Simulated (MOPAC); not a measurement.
# MNDOD run of CH3NOSi (SMILES O=C=N[SiH3])

Aim: the vertical ionisation energy of CH3NOSi at MNDOD, from 2 runs. 

The calculation is run with MOPAC 23.2.5.

4 further runs of the same task are left out: 4 set aside as unsound or not needed.

## Step 1: The system as given

CH3NOSi has 7 atoms, charge 0, and is taken as a singlet. As SMILES, `O=C=N[SiH3]`. The shape was relaxed beforehand at MNDOD.

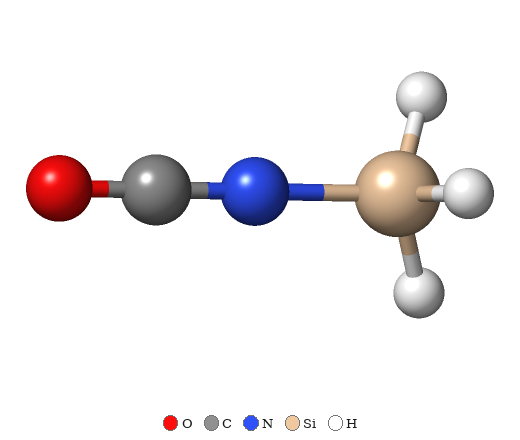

Viewed from a chosen angle; oxygen red, carbon grey, nitrogen blue, silicon light orange, hydrogen white.

## Step 2: The harmonic vibrations at MNDOD

Contents of calc.mop:

```
MNDOD SINGLET FORCE THERMO THREADS=1 AUX(PRECISION=6)
CH3NOSi, MNDOD

O      1.174738 +1    -2.453677 +1     1.449423 +1
C      0.725947 +1    -1.507260 +1     0.887506 +1
N      0.265666 +1    -0.539815 +1     0.313818 +1
Si    -0.388791 +1     0.855441 +1    -0.517691 +1
H      0.663339 +1     1.613223 +1    -1.075666 +1
H     -1.107898 +1     1.658030 +1     0.393961 +1
H     -1.254742 +1     0.431575 +1    -1.548666 +1
```

Run with:

```sh
$ mopac calc.mop
```

calc.out:

```text
MOPAC v23.2.5
MNDOD CALCULATION RESULTS

 *  MNDOD      - The MNDOD Hamiltonian to be used
 *  SINGLET    - SPIN STATE DEFINED AS A SINGLET
 *  FORCE      - FORCE CALCULATION SPECIFIED
 *  THREADS=1  - MULTI-THREADING NOT USED
 *  AUX        - OUTPUT AUXILIARY INFORMATION
 *  THERMO     - THERMODYNAMIC QUANTITIES TO BE CALCULATED
MNDOD SINGLET FORCE THERMO THREADS=1 AUX(PRECISION=6)
 CH3NOSi, MNDOD

   ATOM   CHEMICAL          X               Y               Z
  NUMBER   SYMBOL      (ANGSTROMS)     (ANGSTROMS)     (ANGSTROMS)

     1       O          1.17473800  *  -2.45367700  *   1.44942300  *
     2       C          0.72594700  *  -1.50726000  *   0.88750600  *
     3       N          0.26566600  *  -0.53981500  *   0.31381800  *
     4      Si         -0.38879100  *   0.85544100  *  -0.51769100  *
     5       H          0.66333900  *   1.61322300  *  -1.07566600  *
     6       H         -1.10789800  *   1.65803000  *   0.39396100  *
     7       H         -1.25474200  *   0.43157500  *  -1.54866600  *

          CARTESIAN COORDINATES

    NO.       ATOM           X           Y           Z

     1         O          1.1747     -2.4537      1.4494
     2         C          0.7259     -1.5073      0.8875
     3         N          0.2657     -0.5398      0.3138
     4        Si         -0.3888      0.8554     -0.5177
     5         H          0.6633      1.6132     -1.0757
     6         H         -1.1079      1.6580      0.3940
     7         H         -1.2547      0.4316     -1.5487

           Empirical Formula: C H3 N O Si  =     7 atoms

      MOLECULAR POINT GROUP   :   C3v

 SINGLET STATE CALCULATION

      RHF CALCULATION, NO. OF DOUBLY OCCUPIED LEVELS = 11

          HEAT OF FORMATION =     -27.322968 KCALS/MOLE

          CARTESIAN COORDINATE DERIVATIVES

   NUMBER  ATOM         X            Y            Z

     1       O      0.007203    -0.002397     0.001901
     2       C      0.005082    -0.003923    -0.003096
     3       N     -0.012254     0.008507     0.003431
     4      Si      0.004499     0.000400    -0.002276
     5       H     -0.004845     0.000109     0.001670
     6       H     -0.001070    -0.002495     0.000898
     7       H      0.001385    -0.000201    -0.002528

 DIPOLE           X         Y         Z       TOTAL
 POINT-CHG.     0.939    -0.006     0.000     0.939
 HYBRID        -0.228    -0.000    -0.000     0.228
 SUM            0.712    -0.006    -0.000     0.712

          GRADIENT NORM =   0.02037

          MOLECULAR WEIGHT =   73.13

          ROTATIONAL CONSTANTS IN CM(-1)

          A =    3.15613641   B =    0.07882451   C =    0.07882444

           PRINCIPAL MOMENTS OF INERTIA IN UNITS OF 10**(-40)*GRAM-CM**2

          A =        8.8697   B =      355.1433   C =      355.1436

          ORIENTATION OF MOLECULE IN FORCE CALCULATION

    NO.       ATOM         X         Y         Z

     1          O      -2.4430    0.0023   -0.0001
     2          C      -1.2543    0.0023   -0.0001
     3          N      -0.0390    0.0040   -0.0001
     4         Si       1.7121   -0.0037    0.0001
     5          H       2.1820   -1.2719    0.4044
     6          H       2.1916    0.9773    0.8945
     7          H       2.1889    0.2770   -1.2984

    FIRST DERIVATIVES WILL BE USED IN THE CALCULATION OF SECOND DERIVATIVES

          ESTIMATED TIME TO COMPLETE CALCULATION =        0.16 SECONDS

    FOR POINT-GROUP C3v  THERE ARE   6 UNIQUE SYMMETRY FUNCTIONS.

 STEP:   1 TIME =     0.00 SECS, INTEGRAL =      0.00 TIME LEFT: 172799.99
 STEP:   2 TIME =     0.00 SECS, INTEGRAL =      0.01 TIME LEFT: 172799.99
 STEP:   3 TIME =     0.00 SECS, INTEGRAL =      0.01 TIME LEFT: 172799.98
 STEP:   4 TIME =     0.00 SECS, INTEGRAL =      0.02 TIME LEFT: 172799.98
 STEP:   5 TIME =     0.00 SECS, INTEGRAL =      0.02 TIME LEFT: 172799.98
 STEP:   6 TIME =     0.00 SECS, INTEGRAL =      0.02 TIME LEFT: 172799.97
 STEP:   7 TIME =     0.01 SECS, INTEGRAL =      0.03 TIME LEFT: 172799.96
 STEP:   8 TIME =     0.00 SECS, INTEGRAL =      0.04 TIME LEFT: 172799.96
 STEP:   9 TIME =     0.00 SECS, INTEGRAL =      0.04 TIME LEFT: 172799.96
 STEP:  10 TIME =     0.00 SECS, INTEGRAL =      0.04 TIME LEFT: 172799.95
 STEP:  11 TIME =     0.00 SECS, INTEGRAL =      0.05 TIME LEFT: 172799.95
 STEP:  12 TIME =     0.01 SECS, INTEGRAL =      0.05 TIME LEFT: 172799.94
 STEP:  13 TIME =     0.00 SECS, INTEGRAL =      0.06 TIME LEFT: 172799.94
 STEP:  14 TIME =     0.00 SECS, INTEGRAL =      0.06 TIME LEFT: 172799.93
 STEP:  15 TIME =     0.00 SECS, INTEGRAL =      0.07 TIME LEFT: 172799.93
 STEP:  16                       INTEGRAL =      0.07 TIME LEFT: 172799.93
 STEP:  17                       INTEGRAL =      0.07 TIME LEFT: 172799.93
 STEP:  18                       INTEGRAL =      0.07 TIME LEFT: 172799.93
 STEP:  19                       INTEGRAL =      0.07 TIME LEFT: 172799.93
 STEP:  20                       INTEGRAL =      0.07 TIME LEFT: 172799.93
 STEP:  21                       INTEGRAL =      0.07 TIME LEFT: 172799.93

(To convert to Hartree/Bohr^2, multiply by (10^(-21) x N x a0^2)/(4.184 x 627.51) =  0.0642)

           FORCE MATRIX IN MILLIDYNES/ANGSTROM

                  O  1       C  2       N  3      Si  4       H  5       H  6
 ------------------------------------------------------------------------------
     O    1  19.928763
     C    2  17.942611  34.176132
     N    3   2.453649  14.826851  21.139699
    Si    4   0.622459   1.764812   3.022869   9.921638
     H    5   0.065867   0.130598   0.412470   3.079600   3.352338
     H    6   0.065496   0.128687   0.410473   3.080043   0.279546   3.352338
     H    7   0.065577   0.129233   0.410826   3.079875   0.279293   0.279546

                  H  7
 ------------------
     H    7   3.352338

          HEAT OF FORMATION =     -27.322968 KCALS/MOLE

          ZERO POINT ENERGY      25.550 KCAL/MOL

           NORMAL COORDINATE ANALYSIS (Total motion = 1 Angstrom)

   Root No.       1         2         3         4         5         6         7         8

                 1 E       1 E       2 E       2 E       1 A1      3 E       3 E       4 E

                  52.7      52.7     501.2     501.2     639.2     756.0     756.0    1061.1

           1   -0.0002    0.0000   -0.0003   -0.0001   -0.1656   -0.0000   -0.0000    0.0000
           2   -0.1064   -0.0025   -0.2043   -0.0778    0.0004   -0.0001   -0.0009    0.0002
           3    0.0025   -0.1064    0.0776   -0.2050   -0.0000   -0.0009    0.0001   -0.0001
           4    0.0000   -0.0000    0.0008    0.0003   -0.1310    0.0000    0.0000   -0.0000
[... 15 lines of this table left out ...]
          20   -0.1342   -0.0083    0.0123    0.0078    0.0000   -0.0143    0.0603    0.3558
          21    0.0020   -0.1307    0.0025    0.0019   -0.0015    0.1336   -0.0261    0.1029

   Root No.       9        10        11        12        13        14        15

                 4 E       2 A1      3 A1      5 E       5 E       4 A1      5 A1

                1061.1    1097.6    1635.8    2385.2    2385.2    2401.4    2587.7

           1    0.0000   -0.0048   -0.2984    0.0000    0.0000   -0.0089   -0.1402
           2    0.0001    0.0000    0.0001    0.0000    0.0001   -0.0000    0.0003
           3    0.0001   -0.0000   -0.0000    0.0001    0.0000    0.0000   -0.0000
           4   -0.0000   -0.0068    0.0336   -0.0000   -0.0000    0.0196    0.3570
[... 15 lines of this table left out ...]
          20    0.3077   -0.0235    0.0099   -0.0985   -0.0020   -0.0644    0.0211
          21    0.0363    0.1055   -0.0434    0.4464   -0.0790    0.2966   -0.0976

           MASS-WEIGHTED COORDINATE ANALYSIS (NORMAL COORDINATES)

   Root No.       1         2         3         4         5         6         7         8

                 1 E       1 E       2 E       2 E       1 A1      3 E       3 E       4 E

                  52.7      52.7     501.2     501.2     639.2     756.0     756.0    1061.1

           1   -0.0006    0.0000   -0.0007   -0.0002   -0.4990   -0.0000   -0.0000    0.0000
           2   -0.3899   -0.0091   -0.3995   -0.1517    0.0011   -0.0005   -0.0056    0.0010
           3    0.0091   -0.3899    0.1517   -0.3995   -0.0000   -0.0055    0.0005   -0.0006
           4    0.0001   -0.0000    0.0013    0.0005   -0.3422    0.0000    0.0000   -0.0000
[... 15 lines of this table left out ...]
          20   -0.1235   -0.0076    0.0060    0.0038    0.0000   -0.0229    0.0971    0.5699
          21    0.0019   -0.1203    0.0012    0.0009   -0.0011    0.2138   -0.0420    0.1648

   Root No.       9        10        11        12        13        14        15

                 4 E       2 A1      3 A1      5 E       5 E       4 A1      5 A1

                1061.1    1097.6    1635.8    2385.2    2385.2    2401.4    2587.7

           1    0.0000   -0.0337   -0.6193    0.0000    0.0000   -0.0633   -0.3788
           2    0.0005    0.0001    0.0003    0.0001    0.0004   -0.0001    0.0007
           3    0.0008   -0.0000   -0.0000    0.0005    0.0000    0.0000   -0.0000
           4   -0.0000   -0.0407    0.0604   -0.0000   -0.0000    0.1207    0.8359
[... 15 lines of this table left out ...]
          20    0.5048   -0.0409    0.0051   -0.1596   -0.0030   -0.1149    0.0143
          21    0.0595    0.1840   -0.0226    0.7232   -0.1214    0.5287   -0.0662

          DESCRIPTION OF VIBRATIONS

 VIBRATION          2    1E          ATOM PAIR     ENERGY CONTRIBUTION    RADIAL
 FREQUENCY            52.69         N 3 -- Si4         +35.5% (518.7%)      0.0%
 TRANSITION DIPOLE   0.3824         Si4 -- H 7         +19.0% (379.5%)     64.7%
 TRAVEL (Ang.)       0.4281         C 2 -- N 3         +15.5% (342.7%)      0.0%
 REDUCED MASS        6.9841         Si4 -- H 6         +14.5% (331.2%)     50.7%
 EFFECTIVE MASS    296.7178         Si4 -- H 5         +10.3% (280.2%)     13.9%
 FORCE CONSTANT      0.0114

 VIBRATION          4    2E          ATOM PAIR     ENERGY CONTRIBUTION    RADIAL
 FREQUENCY           501.21         O 1 -- C 2         +55.3% ( 92.8%)      0.0%
 TRANSITION DIPOLE   2.2704         C 2 -- N 3         +42.8% ( 81.7%)      0.0%
 TRAVEL (Ang.)       0.1362         N 3 -- Si4          +0.9% ( 11.9%)      0.0%
 REDUCED MASS        7.2568         Si4 -- H 5          +0.3% (  7.3%)      0.2%
 EFFECTIVE MASS     12.9199
 FORCE CONSTANT      1.0740

 VIBRATION          5    1A1         ATOM PAIR     ENERGY CONTRIBUTION    RADIAL
 FREQUENCY           639.19         N 3 -- Si4         +27.3% (107.8%)    100.0%
 TRANSITION DIPOLE   3.7485         C 2 -- N 3         +22.6% ( 98.1%)    100.0%
 TRAVEL (Ang.)       0.1079         O 1 -- C 2         +19.6% ( 91.5%)    100.0%
 REDUCED MASS        9.0695         Si4 -- H 6         +10.2% ( 65.9%)     11.3%
 EFFECTIVE MASS     23.1481         Si4 -- H 7         +10.2% ( 65.9%)     11.3%
 FORCE CONSTANT      2.1830         Si4 -- H 5         +10.2% ( 65.9%)     11.1%

 VIBRATION          7    3E          ATOM PAIR     ENERGY CONTRIBUTION    RADIAL
 FREQUENCY           756.00         Si4 -- H 5         +55.8% ( 87.5%)      6.2%
 TRANSITION DIPOLE   1.0248         Si4 -- H 6         +30.9% ( 65.1%)      5.1%
 TRAVEL (Ang.)       0.3985         Si4 -- H 7          +8.9% ( 35.0%)      2.0%
 REDUCED MASS        0.5617         N 3 -- Si4          +4.0% ( 23.6%)      0.0%
 EFFECTIVE MASS      2.8269
 FORCE CONSTANT      0.1891

 VIBRATION          9    4E          ATOM PAIR     ENERGY CONTRIBUTION    RADIAL
 FREQUENCY          1061.08         Si4 -- H 5         +59.9% ( 65.8%)      0.2%
 TRANSITION DIPOLE   1.5843         Si4 -- H 7         +28.0% ( 45.0%)      5.2%
 TRAVEL (Ang.)       0.3543         Si4 -- H 6          +9.8% ( 26.6%)     24.1%
 REDUCED MASS        0.5062         N 3 -- Si4          +2.3% ( 12.8%)      0.0%
 EFFECTIVE MASS      1.7664
 FORCE CONSTANT      0.3358

 VIBRATION         10    2A1         ATOM PAIR     ENERGY CONTRIBUTION    RADIAL
 FREQUENCY          1097.58         Si4 -- H 6         +31.5% ( 49.3%)      1.2%
 TRANSITION DIPOLE   2.8670         Si4 -- H 7         +31.5% ( 49.3%)      1.2%
 TRAVEL (Ang.)       0.3801         Si4 -- H 5         +31.5% ( 49.3%)      1.1%
 REDUCED MASS        0.4251         N 3 -- Si4          +3.4% ( 16.1%)    100.0%
 EFFECTIVE MASS      2.0982
 FORCE CONSTANT      0.3017

 VIBRATION         11    3A1         ATOM PAIR     ENERGY CONTRIBUTION    RADIAL
 FREQUENCY          1635.76         N 3 -- Si4         +39.9% ( 76.7%)    100.0%
 TRANSITION DIPOLE   3.7416         C 2 -- N 3         +34.6% ( 71.5%)    100.0%
 TRAVEL (Ang.)       0.0748         O 1 -- C 2         +25.1% ( 60.9%)    100.0%
 REDUCED MASS        7.3656         Si4 -- H 6          +0.1% (  4.3%)     39.3%
 EFFECTIVE MASS     14.7956
 FORCE CONSTANT     11.6106

 VIBRATION         13    5E          ATOM PAIR     ENERGY CONTRIBUTION    RADIAL
 FREQUENCY          2385.15         Si4 -- H 5         +57.9% ( 76.8%)     99.2%
 TRANSITION DIPOLE   1.2324         Si4 -- H 6         +40.1% ( 63.9%)     97.6%
 TRAVEL (Ang.)       0.2356         Si4 -- H 7          +1.8% ( 13.7%)     45.4%
 REDUCED MASS        0.5095         N 3 -- Si4          +0.2% (  4.9%)      0.0%
 EFFECTIVE MASS      1.4036
 FORCE CONSTANT      1.7076

 VIBRATION         14    4A1         ATOM PAIR     ENERGY CONTRIBUTION    RADIAL
 FREQUENCY          2401.35         Si4 -- H 7         +32.2% ( 56.3%)     98.8%
 TRANSITION DIPOLE   1.2632         Si4 -- H 5         +32.2% ( 56.3%)     98.7%
 TRAVEL (Ang.)       0.2950         Si4 -- H 6         +32.2% ( 56.3%)     98.8%
 REDUCED MASS        0.3227         O 1 -- C 2          +2.0% ( 13.9%)    100.0%
 EFFECTIVE MASS      1.3187
 FORCE CONSTANT      1.0963

 VIBRATION         15    5A1         ATOM PAIR     ENERGY CONTRIBUTION    RADIAL
 FREQUENCY          2587.69         O 1 -- C 2         +48.4% ( 86.9%)    100.0%
 TRANSITION DIPOLE  10.7425         C 2 -- N 3         +47.2% ( 85.8%)    100.0%
 TRAVEL (Ang.)       0.0635         N 3 -- Si4          +3.4% ( 22.9%)    100.0%
 REDUCED MASS        6.4630         Si4 -- H 7          +0.3% (  7.2%)     85.2%
 EFFECTIVE MASS     12.5976
 FORCE CONSTANT     25.4958

      SYMMETRY NUMBER FOR POINT-GROUP C3v =  3

          SYSTEM IS A GROUND STATE

 CH3NOSi, MNDOD

          MOLECULE IS NOT LINEAR

          THERE ARE 15 GENUINE VIBRATIONS IN THIS SYSTEM
          THIS THERMODYNAMICS CALCULATION IS LIMITED TO
          MOLECULES WHICH HAVE NO INTERNAL ROTATIONS

                    CALCULATED THERMODYNAMIC PROPERTIES
                                          *
   TEMP. (K)   PARTITION FUNCTION   H.O.F.    ENTHALPY  HEAT CAPACITY ENTROPY
                                   KCAL/MOL   CAL/MOLE    CAL/K/MOL  CAL/K/MOL

 298.00  VIB.     0.2684D+02                  1576.9639     9.8132    11.8299
         ROT.     0.1258D+05                   888.3052     2.9809    21.7401
         INT.     0.3376D+06                  2465.2691    12.7941    33.5699
         TRA.     0.6046D+27                  1480.5087     4.9681    38.7828
         TOT.                      -27.323    3945.7778    17.7623    72.3527

[... 123 lines of this table left out ...]
         TRA.     0.9403D+27                  1987.2600     4.9681    40.2453
         TOT.                      -25.355    5914.1497    20.7311    78.0120

   *: NOTE: HEATS OF FORMATION ARE RELATIVE TO THE
            ELEMENTS IN THEIR STANDARD STATE AT 298K
              (=  Standard Enthalpy of Formation).

            Hvib:  Zero-point energy is not included.
                   frequencies of less than zero cm-1 are not included.
            Hrot = (3/2)RT
            Htra = (3/2)RT + pV = (5/2)RT

            Heat capacity is Cp, not Cv

           FORCE CONSTANT IN CARTESIAN COORDINATES (Millidynes/A)

    ATOM   CHEMICAL       X               Y               Z
   NUMBER   SYMBOL  FORCE CONSTANT  FORCE CONSTANT  FORCE CONSTANT

      1       O       19.918691        0.436378        0.436327
      2       C       34.125001        1.324727        1.324641
      3       N       21.130346        0.443404        0.443350
      4      Si        6.162438        5.497145        5.497144
      5       H        0.760606        2.730052        0.652420
      6       H        0.765530        1.814238        1.563310
      7       H        0.764128        0.525191        2.853758

 *                    *
 * JOB ENDED NORMALLY *
 *                    *

 TOTAL JOB TIME:             0.11 SECONDS

 == MOPAC DONE ==
```

It took 0.14 s on 1 thread of AMD EPYC 7R13 (Zen 3), shared host.

(Continued in part 2 of 2.)
